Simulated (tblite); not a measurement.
# Geometry relaxation of C₄H₆OSSi (part 1 of 3)

- system: C₄H₆OSSi
- method: GFN2-xTB geometry optimisation, gas phase (tblite 0.8.0)

It belongs to a series of runs on one base structure; here: constitutional isomer.

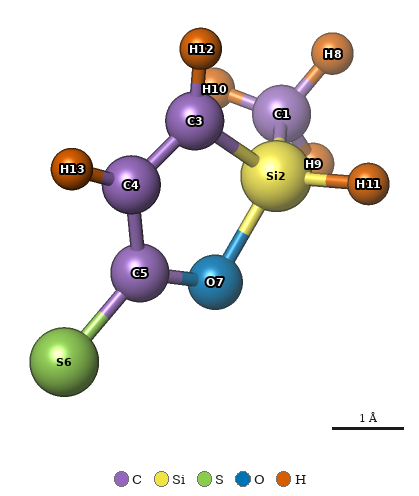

**Figure 1.** The starting structure (ball-and-stick view, seen at a tilt; atoms are numbered from 1 in the order of the input). Bond lengths as drawn: C–C 1.31 to 1.42 Å, C–H 1.09 to 1.12 Å, C–O 1.36 Å, C–S 1.67 Å, C–Si 1.83 to 1.86 Å, H–Si 1.46 Å and O–Si 1.73 Å.

### Input file
```
{"job": {"kind": "relax", "xc": "GFN2-xTB", "basis": "xTB"}, "charge": 0, "multiplicity": 1}
C      2.107900    -0.166600     0.247900
Si     0.525000     0.556800    -0.404700
C     -0.712100    -0.705800    -0.873200
C     -1.762900    -0.486800    -0.130500
C     -1.657500     0.567200     0.809700
S     -2.903100     0.973600     1.845000
O     -0.485500     1.265600     0.806100
H      2.773900    -0.439100    -0.610100
H      2.653300     0.635100     0.802700
H      1.995700    -1.033500     0.906900
H      0.723000     1.430200    -1.556400
H     -0.586800    -1.465200    -1.651000
H     -2.675300    -1.131000    -0.210000
```

The first line tells a small driver script what to run in tblite; the rest is the geometry in Å.

Run on 1 CPU thread, shared host.

Launched with:
```bash
OMP_NUM_THREADS=1 python <driver script> task.json out
```

### What the program printed
```
step      E/eV     max force
  0    -561.98926    3.162
  1    -562.17741    2.030
  2    -562.24479    0.799
  3    -562.27398    0.439
  4    -562.31323    0.555
  5    -562.33202    0.440
  6    -562.35209    0.295
  7    -562.36302    0.340
  8    -562.37362    0.256
  9    -562.38025    0.212
 10    -562.38451    0.164
 11    -562.38759    0.161
 12    -562.39078    0.167
 13    -562.39387    0.157
 14    -562.39621    0.140
 15    -562.39767    0.107
 16    -562.39878    0.082
 17    -562.39969    0.071
 18    -562.40025    0.058
 19    -562.40058    0.055
 20    -562.40086    0.074
 21    -562.40115    0.065
 22    -562.40140    0.047
 23    -562.40158    0.044
 24    -562.40175    0.049
 25    -562.40195    0.066
 26    -562.40219    0.058
 27    -562.40239    0.037
 28    -562.40253    0.033
 29    -562.40265    0.037
 30    -562.40279    0.046
 31    -562.40294    0.035
 32    -562.40306    0.026
 33    -562.40314    0.022
 34    -562.40321    0.026
 35    -562.40329    0.028
 36    -562.40336    0.023
 37    -562.40342    0.016
 38    -562.40345    0.019
 39    -562.40348    0.019
 40    -562.40352    0.018
 41    -562.40358    0.019
 42    -562.40364    0.019
 43    -562.40371    0.022
 44    -562.40377    0.023
 45    -562.40382    0.017
 46    -562.40386    0.013
 47    -562.40388    0.013
 48    -562.40390    0.013
 49    -562.40392    0.016
 50    -562.40395    0.014
 51    -562.40397    0.008
```

### Trajectory as extended XYZ (Å, eV, eV/Å), 52 frames, from step=0 to step=51
```
13
Properties=species:S:1:pos:R:3:forces:R:3 step=0 energy=-561.98926
C     2.1079   -0.1666    0.2479    1.6140   0.3470   0.1650
Si    0.5250    0.5568   -0.4047    0.2840   1.2540   0.3590
C    -0.7121   -0.7058   -0.8732    1.3620  -1.0570  -1.7120
C    -1.7629   -0.4868   -0.1305   -2.7070  -1.6210   0.2120
C    -1.6575    0.5672    0.8097   -0.6180   1.5450   1.4940
S    -2.9031    0.9736    1.8450    1.1220  -0.2390  -0.7730
O    -0.4855    1.2656    0.8061   -0.3530  -1.4620  -1.1090
H     2.7739   -0.4391   -0.6101   -0.6570   0.1130   0.8110
H     2.6533    0.6351    0.8027   -0.3270  -0.7550  -0.2890
H     1.9957   -1.0335    0.9069    0.0380   0.2910  -0.2270
H     0.7230    1.4302   -1.5564   -0.0440   0.3490   0.1600
H    -0.5868   -1.4652   -1.6510   -0.3710   0.3030   0.5040
H    -2.6753   -1.1310   -0.2100    0.6560   0.9300   0.4060
13
Properties=species:S:1:pos:R:3:forces:R:3 step=1 energy=-562.17741
C     2.1310   -0.1616    0.2503    0.3340   0.1600   0.1450
Si    0.5291    0.5747   -0.3996    0.1670   0.3130   0.1620
C    -0.6927   -0.7209   -0.8977   -1.4290   0.6220   1.3010
C    -1.8016   -0.5099   -0.1275    1.8590   0.0260  -0.7560
C    -1.6664    0.5893    0.8310   -0.1050  -0.4280  -0.5390
S    -2.8871    0.9702    1.8340    0.1130   0.2330   0.1860
O    -0.4906    1.2447    0.7903   -0.0760  -0.7900  -0.6730
H     2.7645   -0.4375   -0.5985   -0.2040  -0.0140   0.3190
H     2.6486    0.6243    0.7986    0.1370  -0.2430   0.0810
H     1.9963   -1.0294    0.9037    0.0670   0.2780  -0.1990
H     0.7224    1.4352   -1.5542   -0.0200   0.4410   0.0960
H    -0.5921   -1.4609   -1.6438   -0.1620  -0.5260  -0.3800
H    -2.6659   -1.1177   -0.2042   -0.6810  -0.0720   0.2580
13
Properties=species:S:1:pos:R:3:forces:R:3 step=2 energy=-562.24479
C     2.1390   -0.1589    0.2524   -0.1030   0.1080   0.0990
Si    0.5318    0.5816   -0.3968    0.2000   0.0400   0.0100
C    -0.7056   -0.7164   -0.8871    0.0770   0.0330  -0.0320
C    -1.7871   -0.5138   -0.1357    0.0150   0.0060   0.1560
C    -1.6692    0.5883    0.8286   -0.0690  -0.5280  -0.5960
S    -2.8829    0.9723    1.8341    0.0980   0.2210   0.1700
O    -0.4924    1.2318    0.7797   -0.0050  -0.4260  -0.3900
H     2.7605   -0.4374   -0.5928   -0.0240  -0.0610   0.1080
H     2.6493    0.6196    0.7987    0.3010  -0.0280   0.2230
H     1.9971   -1.0254    0.9008    0.0580   0.2000  -0.1260
H     0.7221    1.4412   -1.5526   -0.0230   0.4270   0.1000
H    -0.5949   -1.4662   -1.6469   -0.2090  -0.1130   0.0330
H    -2.6721   -1.1161   -0.2002   -0.3170   0.1210   0.2440
13
Properties=species:S:1:pos:R:3:forces:R:3 step=3 energy=-562.27398
C     2.1405   -0.1560    0.2548   -0.1070   0.1570   0.0510
Si    0.5362    0.5850   -0.3956    0.1290  -0.0740  -0.1550
C    -0.7069   -0.7154   -0.8859    0.3290  -0.0950  -0.2740
C    -1.7847   -0.5159   -0.1351   -0.3770  -0.1870   0.1250
C    -1.6716    0.5799    0.8187   -0.1520  -0.2690  -0.2480
S    -2.8792    0.9765    1.8366    0.2440   0.1460   0.0080
O    -0.4932    1.2199    0.7692   -0.0340  -0.2210  -0.1980
H     2.7585   -0.4384   -0.5887    0.0320  -0.0590   0.0380
H     2.6545    0.6173    0.8025    0.3130   0.0150   0.2330
H     1.9984   -1.0206    0.8977    0.0210   0.0820  -0.0210
H     0.7215    1.4505   -1.5504   -0.0240   0.3870   0.1270
H    -0.5996   -1.4694   -1.6468   -0.2010  -0.0340   0.1040
H    -2.6789   -1.1129   -0.1945   -0.1740   0.1520   0.2110
13
Properties=species:S:1:pos:R:3:forces:R:3 step=4 energy=-562.31323
C     2.1432   -0.1465    0.2598   -0.0140   0.1540   0.0120
Si    0.5459    0.5896   -0.3982   -0.0520  -0.2150  -0.3900
C    -0.7050   -0.7149   -0.8875    0.2570  -0.2620  -0.3690
C    -1.7864   -0.5265   -0.1355   -0.4450  -0.3180  -0.0930
C    -1.6806    0.5631    0.8004    0.0010   0.1000   0.1460
S    -2.8652    0.9863    1.8390    0.2600   0.0740  -0.0980
O    -0.4962    1.1942    0.7470   -0.1140   0.1430   0.1520
H     2.7554   -0.4411   -0.5805    0.1150  -0.0280  -0.0580
H     2.6701    0.6129    0.8137    0.2810   0.0640   0.2010
H     2.0007   -1.0114    0.8925   -0.0520  -0.0700   0.1310
H     0.7201    1.4753   -1.5432   -0.0210   0.3070   0.1600
H    -0.6121   -1.4766   -1.6452   -0.1370   0.0120   0.1130
H    -2.6944   -1.1041   -0.1801   -0.0800   0.0380   0.0930
13
Properties=species:S:1:pos:R:3:forces:R:3 step=5 energy=-562.33202
C     2.1450   -0.1392    0.2630    0.0820   0.0870   0.0190
Si    0.5501    0.5890   -0.4056   -0.1590  -0.2100  -0.3520
C    -0.7035   -0.7178   -0.8915    0.0460  -0.2490  -0.2420
C    -1.7898   -0.5363   -0.1389   -0.2820  -0.2010  -0.1300
C    -1.6843    0.5553    0.7919    0.0880   0.1590   0.2070
S    -2.8544    0.9931    1.8395    0.1890   0.0460  -0.0970
O    -0.4997    1.1825    0.7374   -0.0470   0.2420   0.1900
H     2.7554   -0.4429   -0.5767    0.1240   0.0090  -0.0470
H     2.6827    0.6113    0.8227    0.2020   0.0430   0.1310
H     2.0011   -1.0073    0.8917   -0.0770  -0.0620   0.1460
H     0.7189    1.4936   -1.5368   -0.0190   0.2670   0.1530
H    -0.6208   -1.4811   -1.6434   -0.0770  -0.0690   0.0060
H    -2.7051   -1.0997   -0.1710   -0.0690  -0.0620   0.0160
13
Properties=species:S:1:pos:R:3:forces:R:3 step=6 energy=-562.35209
C     2.1493   -0.1294    0.2674    0.1260  -0.0160   0.0160
Si    0.5513    0.5843   -0.4205   -0.1800  -0.1310  -0.1490
C    -0.7039   -0.7254   -0.8985   -0.2420  -0.1670  -0.0250
C    -1.7961   -0.5499   -0.1455   -0.0410   0.0460  -0.0650
C    -1.6859    0.5476    0.7841    0.1700   0.1180   0.1480
S    -2.8390    1.0025    1.8391    0.0480   0.0230  -0.0450
O    -0.5041    1.1732    0.7289    0.0940   0.2200   0.0790
H     2.7579   -0.4446   -0.5728    0.1130   0.0580   0.0110
H     2.7015    0.6100    0.8357    0.0610  -0.0100   0.0120
H     2.0000   -1.0028    0.8932   -0.0830   0.0160   0.1080
H     0.7172    1.5211   -1.5261   -0.0240   0.2030   0.1390
H    -0.6324   -1.4893   -1.6425   -0.0060  -0.2050  -0.1610
H    -2.7203   -1.0967   -0.1602   -0.0380  -0.1540  -0.0680
13
Properties=species:S:1:pos:R:3:forces:R:3 step=7 energy=-562.36302
C     2.1533   -0.1245    0.2700    0.0770  -0.0580  -0.0030
Si    0.5489    0.5791   -0.4312   -0.0930  -0.0650  -0.0010
C    -0.7079   -0.7328   -0.9034   -0.3190  -0.1020   0.0570
C    -1.8010   -0.5560   -0.1495    0.0620   0.1610   0.0100
C    -1.6835    0.5450    0.7820    0.1680   0.0740   0.0730
S    -2.8299    1.0081    1.8383   -0.0270   0.0130  -0.0030
O    -0.5045    1.1723    0.7258    0.1530   0.1150  -0.0420
H     2.7616   -0.4446   -0.5706    0.0990   0.0720   0.0550
H     2.7130    0.6093    0.8432   -0.0320  -0.0400  -0.0580
H     1.9979   -1.0000    0.8961   -0.0660   0.0750   0.0620
H     0.7158    1.5399   -1.5177   -0.0340   0.1440   0.1400
H    -0.6389   -1.4974   -1.6449    0.0080  -0.2360  -0.2020
H    -2.7291   -1.0979   -0.1556    0.0040  -0.1530  -0.0880
13
Properties=species:S:1:pos:R:3:forces:R:3 step=8 energy=-562.37362
C     2.1577   -0.1210    0.2722   -0.0140  -0.0700  -0.0300
Si    0.5450    0.5721   -0.4420    0.0310  -0.0160   0.0970
C    -0.7165   -0.7429   -0.9088   -0.2460  -0.0260   0.0640
C    -1.8069   -0.5589   -0.1523    0.1050   0.1890   0.0770
C    -1.6777    0.5446    0.7822    0.1070   0.0340  -0.0100
S    -2.8217    1.0136    1.8372   -0.0670   0.0080   0.0320
O    -0.5016    1.1746    0.7225    0.1580  -0.0300  -0.1470
H     2.7676   -0.4430   -0.5678    0.0830   0.0630   0.0860
H     2.7234    0.6082    0.8492   -0.1160  -0.0500  -0.1090
H     1.9944   -0.9961    0.9004   -0.0360   0.1110   0.0130
H     0.7137    1.5607   -1.5064   -0.0450   0.0660   0.1490
H    -0.6450   -1.5096   -1.6508   -0.0170  -0.1830  -0.1490
H    -2.7366   -1.1020   -0.1532    0.0580  -0.0950  -0.0730
13
Properties=species:S:1:pos:R:3:forces:R:3 step=9 energy=-562.38025
C     2.1599   -0.1202    0.2726   -0.0720  -0.0510  -0.0470
Si    0.5427    0.5668   -0.4476    0.0890  -0.0200   0.0820
C    -0.7250   -0.7504   -0.9124   -0.0840   0.0260   0.0140
C    -1.8107   -0.5575   -0.1523    0.0850   0.1170   0.0790
C    -1.6720    0.5463    0.7835    0.0310   0.0180  -0.0500
S    -2.8177    1.0168    1.8366   -0.0480   0.0080   0.0360
O    -0.4969    1.1768    0.7189    0.1070  -0.1040  -0.1510
H     2.7734   -0.4408   -0.5648    0.0740   0.0320   0.0810
H     2.7274    0.6069    0.8507   -0.1470  -0.0260  -0.1100
H     1.9914   -0.9921    0.9038   -0.0170   0.0930  -0.0040
H     0.7115    1.5743   -1.4965   -0.0490   0.0140   0.1500
H    -0.6490   -1.5199   -1.6568   -0.0610  -0.0840  -0.0430
H    -2.7392   -1.1064   -0.1535    0.0900  -0.0240  -0.0360
13
Properties=species:S:1:pos:R:3:forces:R:3 step=10 energy=-562.38451
C     2.1600   -0.1208    0.2718   -0.0780  -0.0270  -0.0520
Si    0.5427    0.5628   -0.4497    0.0820  -0.0510   0.0080
C    -0.7312   -0.7548   -0.9150    0.0630   0.0490  -0.0380
C    -1.8121   -0.5547   -0.1508    0.0460   0.0180   0.0380
C    -1.6679    0.5486    0.7843   -0.0230   0.0150  -0.0540
S    -2.8162    1.0186    1.8366   -0.0010   0.0100   0.0190
O    -0.4921    1.1768    0.7145    0.0360  -0.1030  -0.0820
H     2.7785   -0.4388   -0.5616    0.0700  -0.0030   0.0540
H     2.7266    0.6058    0.8492   -0.1410   0.0190  -0.0810
H     1.9890   -0.9882    0.9062   -0.0100   0.0410   0.0020
H     0.7092    1.5824   -1.4874   -0.0430  -0.0060   0.1340
H    -0.6525   -1.5275   -1.6611   -0.0970   0.0070   0.0520
H    -2.7385   -1.1096   -0.1547    0.0970   0.0300   0.0000
13
Properties=species:S:1:pos:R:3:forces:R:3 step=11 energy=-562.38759
C     2.1588   -0.1217    0.2703   -0.0440  -0.0170  -0.0420
Si    0.5441    0.5592   -0.4510    0.0370  -0.0680  -0.0610
C    -0.7344   -0.7567   -0.9171    0.1360   0.0460  -0.0640
C    -1.8118   -0.5526   -0.1494    0.0170  -0.0520  -0.0120
C    -1.6656    0.5505    0.7839   -0.0420   0.0130  -0.0380
S    -2.8150    1.0199    1.8369    0.0420   0.0110  -0.0060
O    -0.4881    1.1748    0.7100   -0.0180  -0.0620   0.0030
H     2.7833   -0.4375   -0.5584    0.0650  -0.0330   0.0230
H     2.7232    0.6054    0.8465   -0.1240   0.0650  -0.0450
H     1.9873   -0.9849    0.9078   -0.0100  -0.0110   0.0160
H     0.7068    1.5877   -1.4788   -0.0310  -0.0020   0.1040
H    -0.6568   -1.5326   -1.6630   -0.1110   0.0590   0.1010
H    -2.7361   -1.1111   -0.1555    0.0830   0.0510   0.0220
13
Properties=species:S:1:pos:R:3:forces:R:3 step=12 energy=-562.39078
C     2.1571   -0.1230    0.2681    0.0140  -0.0180  -0.0210
Si    0.5463    0.5543   -0.4536   -0.0230  -0.0570  -0.1020
C    -0.7358   -0.7575   -0.9200    0.1430   0.0270  -0.0620
C    -1.8102   -0.5513   -0.1485    0.0000  -0.0860  -0.0570
C    -1.6641    0.5522    0.7822   -0.0340   0.0030  -0.0150
S    -2.8128    1.0218    1.8372    0.0730   0.0110  -0.0300
O    -0.4844    1.1710    0.7050   -0.0500  -0.0070   0.0810
H     2.7895   -0.4369   -0.5543    0.0560  -0.0600  -0.0060
H     2.7173    0.6062    0.8430   -0.1030   0.1080  -0.0080
H     1.9852   -0.9814    0.9097   -0.0100  -0.0580   0.0270
H     0.7037    1.5939   -1.4676   -0.0140   0.0150   0.0550
H    -0.6637   -1.5371   -1.6632   -0.1030   0.0770   0.1060
H    -2.7325   -1.1118   -0.1556    0.0510   0.0460   0.0330
13
Properties=species:S:1:pos:R:3:forces:R:3 step=13 energy=-562.39387
C     2.1558   -0.1247    0.2655    0.0610  -0.0240   0.0040
Si    0.5481    0.5483   -0.4582   -0.0590  -0.0120  -0.0870
C    -0.7356   -0.7578   -0.9237    0.0850   0.0010  -0.0340
C    -1.8079   -0.5513   -0.1487   -0.0050  -0.0710  -0.0720
C    -1.6628    0.5534    0.7795   -0.0050  -0.0170   0.0040
S    -2.8090    1.0243    1.8371    0.0770   0.0100  -0.0440
O    -0.4813    1.1666    0.7008   -0.0450   0.0320   0.1160
H     2.7970   -0.4374   -0.5500    0.0400  -0.0790  -0.0200
H     2.7096    0.6091    0.8395   -0.0870   0.1290   0.0170
H     1.9829   -0.9786    0.9121   -0.0030  -0.0820   0.0250
H     0.7001    1.6013   -1.4547    0.0040   0.0380  -0.0030
H    -0.6729   -1.5409   -1.6620   -0.0710   0.0530   0.0630
H    -2.7284   -1.1118   -0.1550    0.0090   0.0200   0.0310
13
Properties=species:S:1:pos:R:3:forces:R:3 step=14 energy=-562.39621
C     2.1558   -0.1266    0.2636    0.0640  -0.0230   0.0190
Si    0.5487    0.5434   -0.4633   -0.0440   0.0420  -0.0260
C    -0.7346   -0.7581   -0.9270    0.0030  -0.0160   0.0020
C    -1.8056   -0.5522   -0.1502   -0.0060  -0.0250  -0.0500
C    -1.6616    0.5536    0.7768    0.0260  -0.0340   0.0130
S    -2.8045    1.0267    1.8364    0.0520   0.0090  -0.0400
O    -0.4793    1.1632    0.6991   -0.0080   0.0340   0.0930
H     2.8040   -0.4394   -0.5467    0.0220  -0.0790  -0.0120
H     2.7018    0.6139    0.8370   -0.0780   0.1150   0.0200
H     1.9810   -0.9775    0.9144    0.0120  -0.0700   0.0100
H     0.6973    1.6087   -1.4441    0.0150   0.0530  -0.0470
H    -0.6820   -1.5436   -1.6601   -0.0310   0.0060  -0.0040
H    -2.7253   -1.1117   -0.1538   -0.0260  -0.0110   0.0210
13
Properties=species:S:1:pos:R:3:forces:R:3 step=15 energy=-562.39767
C     2.1568   -0.1281    0.2628    0.0330  -0.0140   0.0190
Si    0.5484    0.5411   -0.4669   -0.0040   0.0680   0.0280
C    -0.7338   -0.7586   -0.9291   -0.0470  -0.0180   0.0210
C    -1.8044   -0.5532   -0.1518   -0.0080   0.0140  -0.0140
C    -1.6603    0.5530    0.7753    0.0420  -0.0390   0.0150
S    -2.8009    1.0284    1.8353    0.0180   0.0090  -0.0230
O    -0.4781    1.1617    0.6996    0.0290   0.0090   0.0450
H     2.8088   -0.4421   -0.5448    0.0070  -0.0650   0.0100
H     2.6954    0.6190    0.8358   -0.0720   0.0780   0.0090
H     1.9801   -0.9781    0.9160    0.0260  -0.0380  -0.0070
H     0.6958    1.6143   -1.4384    0.0190   0.0510  -0.0630
H    -0.6882   -1.5452   -1.6591   -0.0020  -0.0280  -0.0520
H    -2.7239   -1.1118   -0.1526   -0.0400  -0.0270   0.0120
13
Properties=species:S:1:pos:R:3:forces:R:3 step=16 energy=-562.39878
C     2.1579   -0.1295    0.2625   -0.0070  -0.0020   0.0110
Si    0.5482    0.5408   -0.4688    0.0270   0.0610   0.0480
C    -0.7337   -0.7592   -0.9304   -0.0580  -0.0110   0.0200
C    -1.8040   -0.5537   -0.1532   -0.0090   0.0300   0.0180
C    -1.6587    0.5519    0.7747    0.0410  -0.0310   0.0160
S    -2.7980    1.0297    1.8341   -0.0100   0.0090  -0.0040
O    -0.4768    1.1610    0.7013    0.0520  -0.0200   0.0020
H     2.8123   -0.4454   -0.5433   -0.0050  -0.0420   0.0330
H     2.6892    0.6244    0.8351   -0.0610   0.0340  -0.0040
H     1.9801   -0.9795    0.9170    0.0360  -0.0030  -0.0180
H     0.6951    1.6189   -1.4358    0.0180   0.0380  -0.0580
H    -0.6925   -1.5465   -1.6592    0.0170  -0.0370  -0.0690
H    -2.7235   -1.1123   -0.1517   -0.0400  -0.0270   0.0060
```

Run time: the GFN2-xTB geometry optimisation behind this (13 atoms in its input) took 0.27 s (wall time) on one thread of Arm Neoverse V2, with a peak memory of 0.18 GiB. The machine was shared, so the time is rough.
